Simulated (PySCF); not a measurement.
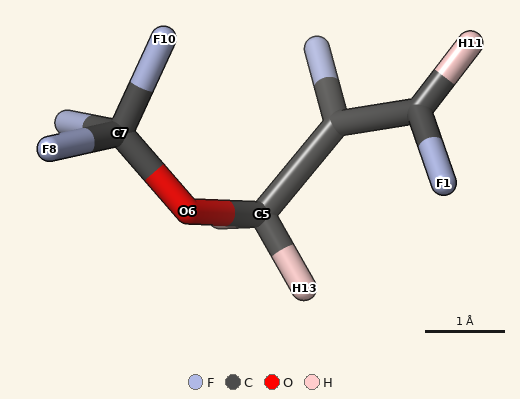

Figure 1. The structure as given in the input (stick view, seen at a tilt; atoms are numbered from 1 in the order of the input). Bond lengths as drawn: C–C 1.33 to 1.50 Å, C–F 1.33 to 1.34 Å, C–H 1.08 to 1.10 Å and C–O 1.32 to 1.44 Å.

## C4H3F5O: NMR shielding calculation

The run: NMR shielding calculation of C4H3F5O. Method and program: GIAO BP86/def2-SVPD NMR shielding, non-relativistic, gas phase (PySCF 2.14.0).

Some settings of this run were made unusual or wrong on purpose. The geometry comes from this level: GFN2-xTB. Figures and captions count atoms from 1; the log counts them from 0 in places.

### The input
```
{"job": {"kind": "nmr", "xc": "BP86", "basis": "def2-SVPD", "pop": false, "scf": {"level_shift": 2.0, "max_cycle": 76}}, "charge": 0, "multiplicity": 1}
F      2.329878    -0.574199     1.193558
C      2.097079     0.145055     0.098813
C      0.993756    -0.033242    -0.615278
F      0.826673     0.706380    -1.725624
C     -0.128632    -0.986416    -0.317097
O     -0.982355    -0.537802     0.750597
C     -1.684429     0.561900     0.530290
F     -2.537429     0.742922     1.528283
F     -2.400646     0.525207    -0.605003
F     -0.938297     1.677522     0.448128
H      2.876657     0.854070    -0.136022
H     -0.719553    -1.147130    -1.225190
H      0.262910    -1.933781     0.056817
```

The first line tells a small driver script what to run in PySCF; the rest is the geometry in Å.

Hardware: 1 CPU thread, shared host.

Command:
```bash
OMP_NUM_THREADS=1 python <driver script> task.json out
```

### What the program printed
```
final grid: 130176 points
cycle   1  E = -727.2326033414  dE =  2.310e+00  |g| = 1.954e+00  |ddm| = 4.337e+00
cycle   2  E = -727.9778297965  dE = -7.452e-01  |g| = 6.147e-01  |ddm| = 1.938e+00
cycle   3  E = -728.0673957856  dE = -8.957e-02  |g| = 3.531e-01  |ddm| = 7.794e-01
cycle   4  E = -728.0968545746  dE = -2.946e-02  |g| = 2.474e-01  |ddm| = 4.177e-01
cycle   5  E = -728.1108270354  dE = -1.397e-02  |g| = 1.811e-01  |ddm| = 2.518e-01
cycle   6  E = -728.1180214535  dE = -7.194e-03  |g| = 1.355e-01  |ddm| = 1.577e-01
cycle   7  E = -728.1218689259  dE = -3.847e-03  |g| = 1.016e-01  |ddm| = 1.128e-01
cycle   8  E = -728.1239258406  dE = -2.057e-03  |g| = 7.862e-02  |ddm| = 8.646e-02
cycle   9  E = -728.1251332504  dE = -1.207e-03  |g| = 6.096e-02  |ddm| = 6.882e-02
cycle  10  E = -728.1258408136  dE = -7.076e-04  |g| = 4.787e-02  |ddm| = 5.638e-02
[... 41 cycles left out ...]
cycle  52  E = -728.1270040231  dE = -9.613e-10  |g| = 6.695e-05  |ddm| = 6.543e-05
cycle  53  E = -728.1270040238  dE = -6.935e-10  |g| = 6.133e-05  |ddm| = 5.696e-05
cycle  54  E = -728.1270040052  dE =  1.860e-08  |g| = 5.633e-05  |ddm| = 4.983e-05
cycle  55  E = -728.1270040057  dE = -4.738e-10  |g| = 5.101e-05  |ddm| = 4.362e-05
cycle  56  E = -728.1270040061  dE = -3.843e-10  |g| = 4.632e-05  |ddm| = 3.888e-05
cycle  57  E = -728.1270040064  dE = -3.115e-10  |g| = 4.161e-05  |ddm| = 3.379e-05
cycle  58  E = -728.1270040066  dE = -2.403e-10  |g| = 3.801e-05  |ddm| = 2.974e-05
cycle  59  E = -728.1270040068  dE = -1.942e-10  |g| = 3.476e-05  |ddm| = 2.653e-05
cycle  60  E = -728.1270040070  dE = -1.598e-10  |g| = 3.181e-05  |ddm| = 2.342e-05
cycle  61  E = -728.1270040071  dE = -1.310e-10  |g| = 2.930e-05  |ddm| = 2.091e-05
level shift removed, Fock matrix diagonalised once more
converged SCF energy = -728.1270040071

GIAO shielding tensors (ppm)
atom      isotropic    diamagn.    paramagn.     s11        s22        s33       span
  0 F      340.988     468.542    -127.554    258.511    315.973    448.480    189.969
  1 C       49.423     270.498    -221.076    -15.240     65.188     98.320    113.561
  2 C       39.277     238.386    -199.109    -30.421     59.027     89.225    119.646
  3 F      332.263     467.784    -135.520    274.023    347.017    375.751    101.729
  4 C      128.029     239.737    -111.708     98.400    119.941    165.745     67.345
  5 O      219.647     378.737    -159.089    192.184    224.671    242.087     49.903
  6 C       61.260     244.260    -182.999     54.369     57.538     71.874     17.506
  7 F      249.831     470.732    -220.901    186.776    216.065    346.652    159.876
  8 F      257.168     468.347    -211.179    173.519    245.787    352.197    178.677
  9 F      245.449     475.732    -230.284    171.372    222.578    342.396    171.024
 10 H       24.393      30.200      -5.807     22.445     23.506     27.228      4.784
 11 H       26.986      23.148       3.838     23.483     26.243     31.233      7.750
 12 H       26.653      31.817      -5.163     23.187     25.916     30.857      7.670
```

### What the run reported

| quantity | value |
| --- | --- |
| outcome | converged |
| total energy | −728.127004 hartree |
| HOMO | −6.71 eV |
| LUMO | −1.77 eV |
| dipole moment | 2.40 D |
| isotropic shielding, F | 245.4 to 341.0 ppm |
| isotropic shielding, C | 39.3 to 128.0 ppm |
| isotropic shielding, O | 219.6 ppm |
| isotropic shielding, H | 24.4 to 27.0 ppm |
| wall time | 2.4 min |
| peak memory | 0.82 GiB |

Some settings of this run were drawn to be unusual or wrong. It converged; results that depend on the unusual settings are not reference values.

Hardware: one thread of Arm Neoverse V2. The machine was shared with other jobs.
